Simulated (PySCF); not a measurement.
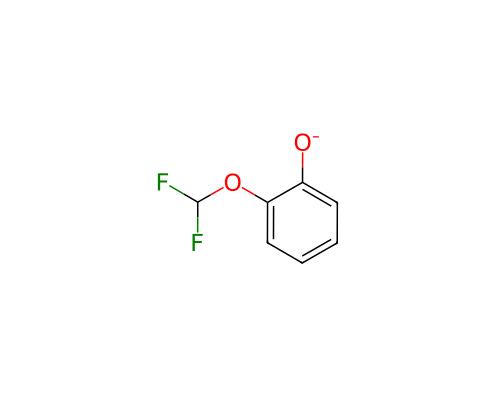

The picture comes from a calculation with PySCF.

The species has charge −1 and is a spin singlet.

Question: Transcribe the drawing into SMILES.

Answer: [O-]c1ccccc1OC(F)F

Question: Give the formula, hydrogens included.

Answer: C7H5F2O2, charge -1.

Question: An optimisation with PBE0-D3(BJ)/def2-SVP gave a structure of which point group?

Answer: C1. Other conformers may differ.

Run time: the PBE0-D3(BJ)/def2-SVP geometry optimisation behind this (16 atoms in its input) needed 4.7 min (wall time) on one thread (processor not recorded).
